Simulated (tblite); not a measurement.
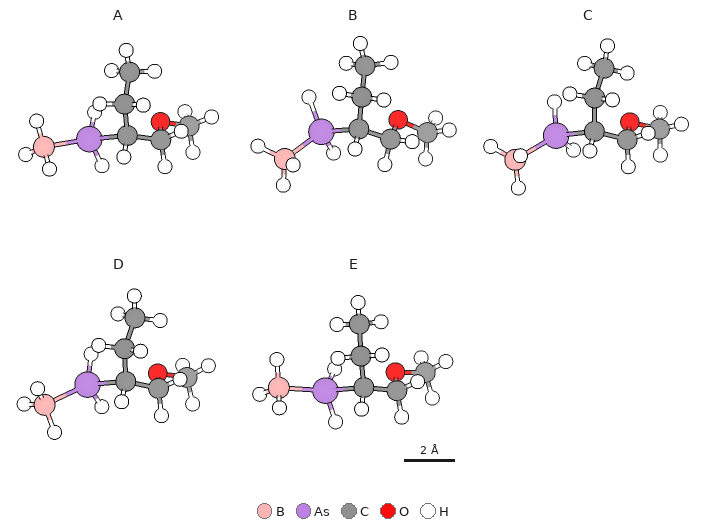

5 geometries from one relaxation of C$_{5}$H$_{16}$AsBO, in shuffled order. Style: ball-and-stick. Shown at a tilt.

These are results of GFN2-xTB geometry optimisation, gas phase in tblite 0.8.0, not measurements. 

Order the frames from highest to lowest energy.

Answer. B, C, D, A, E. They are steps 0, 49, 74, 107, 177, at +1.172 eV, +0.210 eV, +0.112 eV, +0.052 eV relative to the last. The largest move after the best rigid fit is that of an H atom, 2.40 Å. By element the largest moves are H 2.40 Å, B 0.85 Å, C 0.47 Å, As 0.43 Å, O 0.18 Å. Near-neighbour distances that change, for instance: As–H 1.588 → 1.489 Å, As–H 1.576 → 1.478 Å, C–H 1.132 → 1.088 Å, As–C 1.931 → 1.974 Å. Bond angles that change, for instance: H–As–H 107.5° → 93.9°, B–As–H 106.7° → 119.3°, C–As–H 114.1° → 104.0°. Among other motions, groups turn about As–B by about 60°, As–C by about 45°. The energy falls by 1.172 eV in 177 geometry steps. The run took 7.2 s on 1 thread of Intel(R) Xeon(R) Processor @ 2.50GHz, on a shared host.
